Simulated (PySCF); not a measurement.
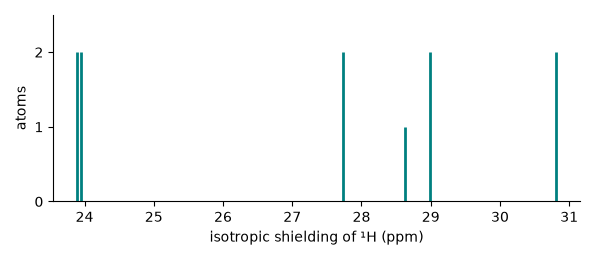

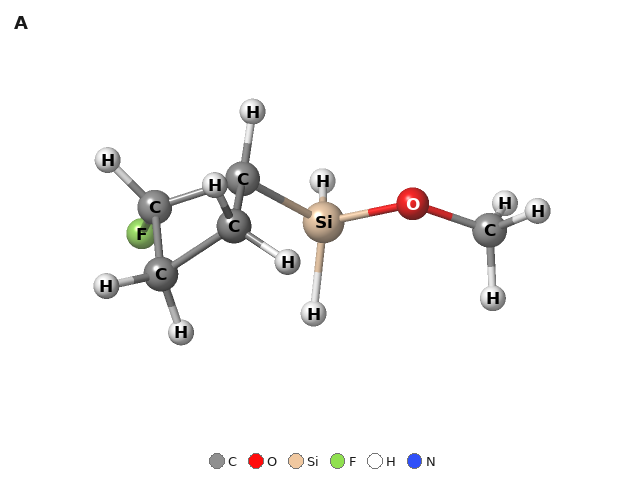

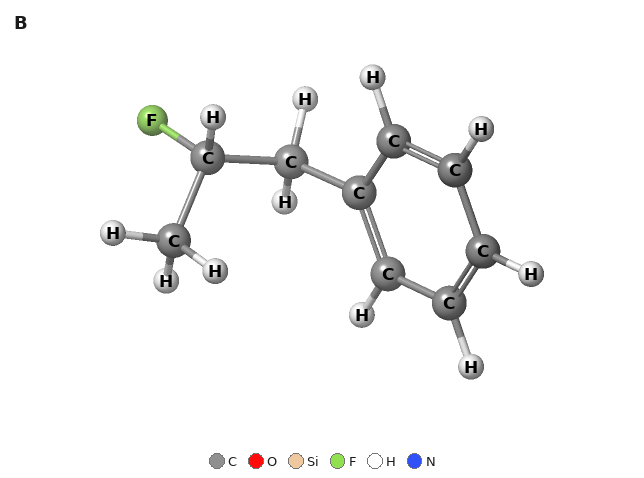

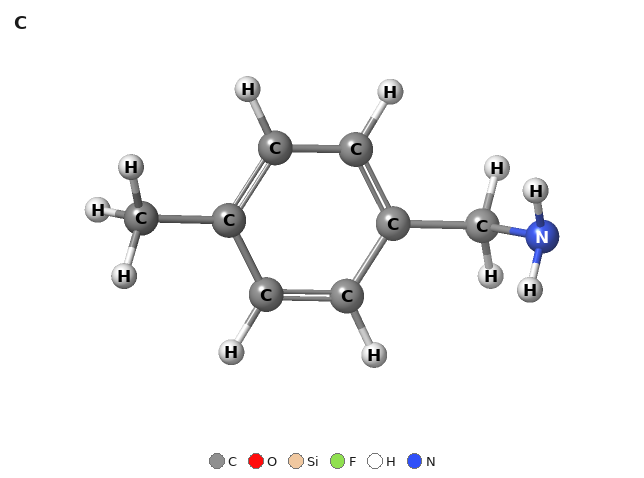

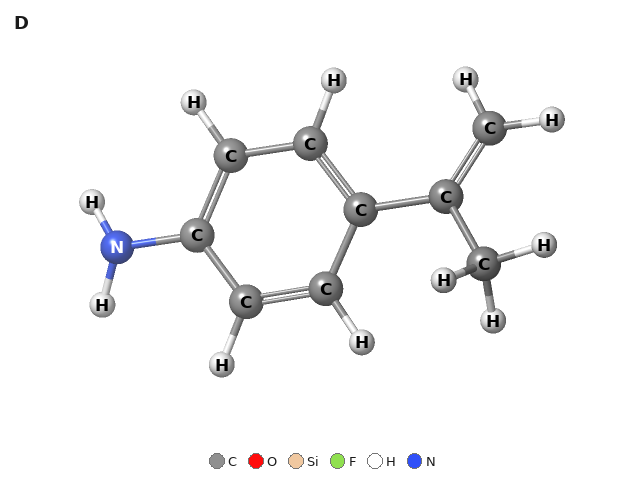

The sticks are computed shieldings of one of the molecules, for one fixed geometry (PBE0-D3(BJ)/def2-SVP) with near-equal lines merged to their mean. Low shielding means a high chemical shift. Method: GIAO PBE0/pcSseg-1 NMR shielding, non-relativistic, IEF-PCM benzene (PySCF 2.14.0).

> Match the spectrum to a structure.

C, `Cc1ccc(CN)cc1`. Its 11 H atoms give lines at 23.89 (2 atoms), 23.95 (2 atoms), 27.73 (2 atoms), 28.62, 28.98 (2 atoms), 30.81 (2 atoms) ppm.

Run times: 4 timed runs behind this (PBE0/pcSseg-1 NMR shielding; inputs of 19 to 21 atoms) took 47 to 81 s of wall time each, on one thread (processor not recorded).
